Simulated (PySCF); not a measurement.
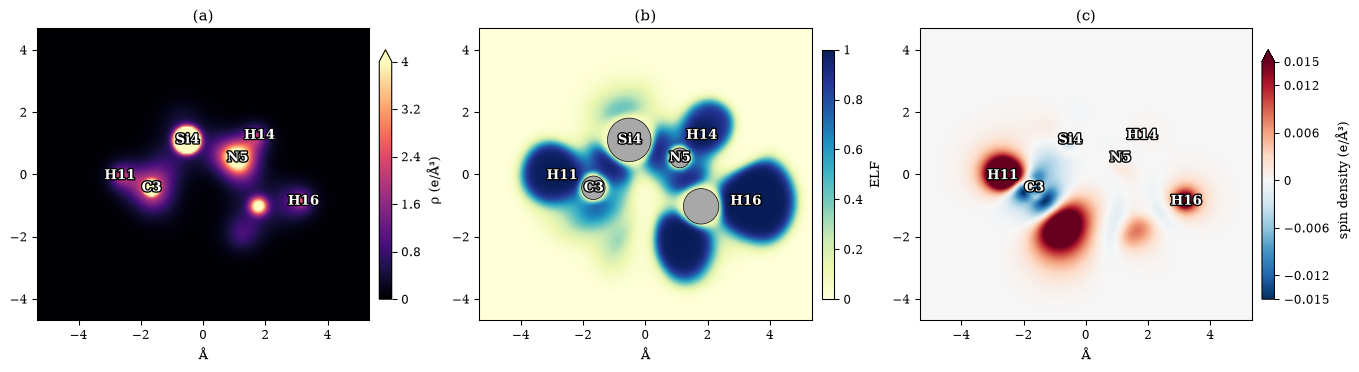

*CH₁₁BNSi₃ (doublet). (a) electron density; (b) electron localisation function; (c) spin density (α minus β) on the plane of atoms C3, Si4 and N5. Grey discs cover the atomic cores in the ELF map.*

Geometry: GFN2-xTB.

These are results of PySCF 2.14.0, density-fitted response routines, UKS B3LYP, pcH-1 on B C H N Si, non-relativistic, mean-field spin-orbit, GIAO, not measurements.

```xyz
17

Si    2.4113    0.4932   -1.0848
B     1.0987    0.6299    0.3023
C     0.6130   -0.0878    1.5439
Si   -0.6267   -1.4104    0.9048
N    -1.8436   -0.5809    0.0117
Si   -1.8894    1.0161   -0.6941
H     3.4532    1.5301   -0.9335
H     1.8399    0.6829   -2.4357
H     3.1998   -0.7564   -1.2433
H     0.0602    0.5099    2.2725
H     1.3789   -0.6379    2.0978
H     0.0691   -2.4120    0.0843
H    -1.2536   -2.0653    2.0627
H    -2.6201   -1.1644   -0.2527
H    -1.6524    2.0122    0.3493
H    -3.2774    1.1227   -1.1710
H    -0.9679    1.1302   -1.8244
```

Describe what can be read from this map.

- The plane passes through C, Si, N and H nuclei.
- Si–N (1.72 Å): ρ at the midpoint is about 1.1 e/Å³; the ELF peaks at about 0.90 between the atoms: a polar covalent bond.
- C–Si (1.92 Å): ρ is about 0.84 e/Å³ halfway; the ELF peaks at about 0.95 between the atoms; localised, covalent bonding.
- N–H (1.01 Å): the density is about 2.8 e/Å³ at the midpoint; the ELF climbs to about 1 towards the hydrogen, as it does in any bond to H; an ordinary covalent bond to hydrogen.
- C–H (1.09 Å): ρ at the midpoint is about 1.9 e/Å³; the ELF climbs to about 1 towards the hydrogen (an ordinary covalent bond to hydrogen).
- The unpaired spin (1 electron) lies mostly on B2 (about 0.6) and Si1 (about 0.1), in electrons by Hirshfeld's partition.

Run time: the PySCF run behind this (17 atoms in its input) needed 77 s (wall time) on one thread of Arm Neoverse V2, with a peak memory of 0.97 GiB. The host was shared with other jobs.
